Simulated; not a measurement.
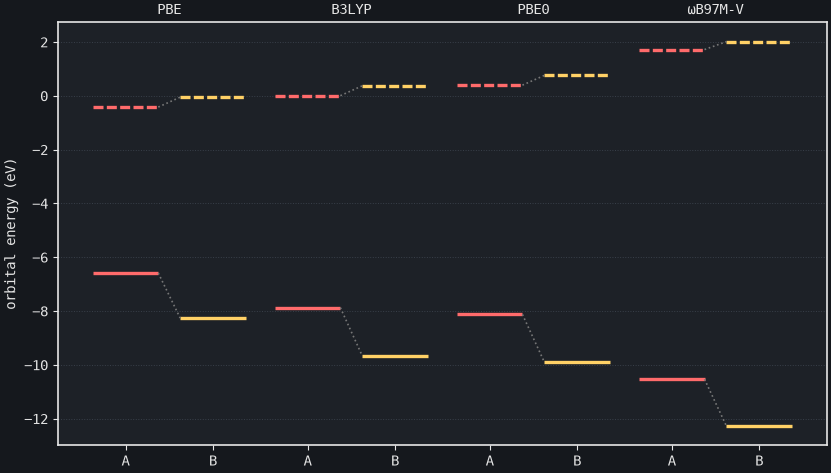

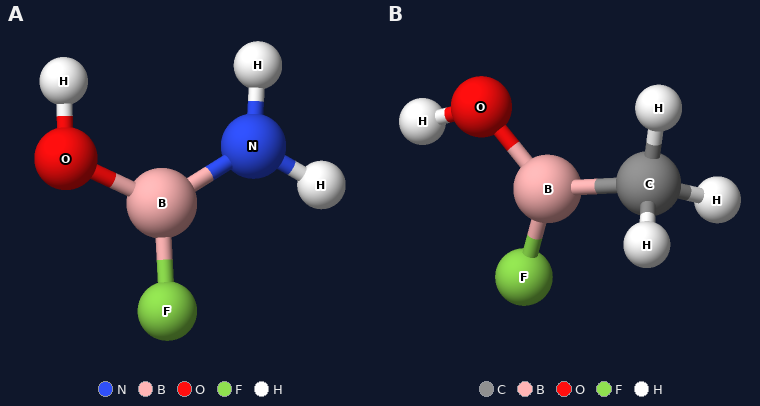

One change: A, BNH₃OF (SMILES NB(O)F), becomes B, CH₄BFO (SMILES CB(O)F). NH₂ on B is replaced by CH₃. HOMO (solid) and LUMO (dashed) computed in def2-TZVPP at PBE0-D4/def2-TZVP geometries, both minima by their frequencies, gas phase. Empty levels above zero depend strongly on the basis.

Question: What does the change do to HOMO and LUMO?

Answer: PBE: the HOMO falls by 1.67 eV, the LUMO rises by 0.37 eV, and the separation goes from 6.17 to 8.21 eV. B3LYP: the HOMO falls by 1.79 eV, the LUMO rises by 0.37 eV, and the separation goes from 7.88 to 10.04 eV. PBE0: the HOMO falls by 1.77 eV, the LUMO rises by 0.36 eV, and the separation goes from 8.52 to 10.65 eV. ωB97M-V: the HOMO falls by 1.74 eV, the LUMO rises by 0.29 eV, and the separation goes from 12.25 to 14.29 eV.

Question: Do the functionals agree on the effect?

Answer: They agree on the direction for both levels; the HOMO shift lies between −1.79 and −1.67 eV and the LUMO shift between 0.29 and 0.37 eV, while the separations themselves differ by up to 6.1 eV between functionals.
